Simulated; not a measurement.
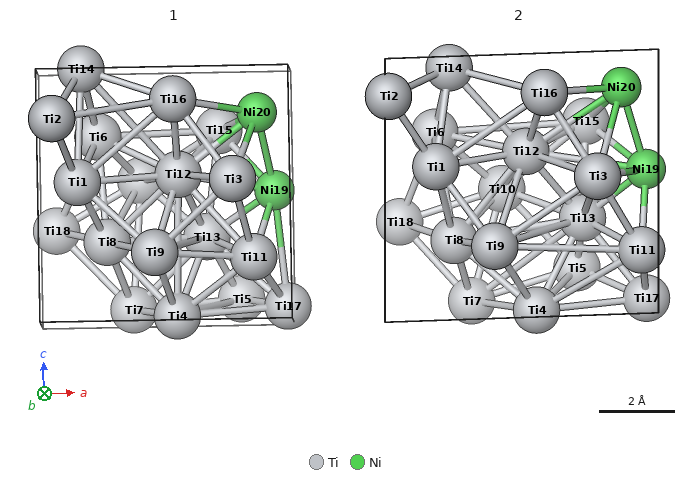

Two geometries of an amorphous cell of composition Ti₉Ni (coarse preliminary run), drawn at one scale. One is the start of a relaxation, the other its converged end. Style: ball-and-stick. Shown: the cell of the calculation, along the b axis.

The calculation used DFT PBE, scalar-relativistic, plane waves, PAW. Settings: plane-wave cutoff 420 eV; k-point mesh 2 × 2 × 2; occupations gaussian; smearing width 0.1 eV; mesh shifted by (0.5, 0.5, 0.5); no spin polarisation; cell and atoms relaxed; force threshold 0.04 eV/Å; at most 70 steps.

Which of the two is the end point?

Answer. Structure 1 is the relaxed one. Case: the quenched liquid. The atom that moves furthest relative to the cell is Ti5 (0.84 Å along [2 1 −2]). Largest moves by element: Ti 0.84 Å, Ni 0.59 Å. The drawn cell changes as follows: a 7.337 → 6.762 Å (−7.8 %), b 6.939 → 7.294 Å (+5.1 %), c 7.060 → 6.786 Å (−3.9 %), α 89.5° → 92.5°, β 88.1° → 90.0°, γ 92.6° → 91.7°; the volume changes by −6.8 %. Near-neighbour distances that change, for instance: Ti5–Ti14 4.914 → 3.444 Å, Ti2–Ti10 4.066 → 2.747 Å, Ti5–Ti10 2.935 → 4.166 Å, Ti7–Ti13 4.137 → 2.955 Å. New near contacts form: Ti11–Ti12 (4.19 → 3.04 Å). Near contacts open: Ti5–Ti10 (2.93 → 4.17 Å). Over 14 accepted moves (15 points after the start) the energy falls by 2.342 eV per cell of the calculation. Largest force component: 1 eV/Å at the start, 0.036 eV/Å at the end. Pressure: −4.89 GPa at the start and 0.07 GPa at the end. At 1 point the geometry stayed and the basis and grid were re-selected for the new cell (energy shift of 3.8 meV per cell of the calculation at most each time).

Limits of the set-up: the k-point mesh may be coarse for a cell with partly filled bands; the periodic images lie only 6.9 Å apart, so the values are limited by the cell's size.

The PBE cell relaxation behind this (20 atoms in its input) took 5.7 min of wall time on 2 threads of Arm Neoverse V2, with a peak memory of 0.9 GiB. The command was `dft run input.yaml --threads 2 --pin off --max-ram 5120MiB --backend cpu --events-out ev --progress --plain --runs-dir out`. The host was shared, and the program was a development build.
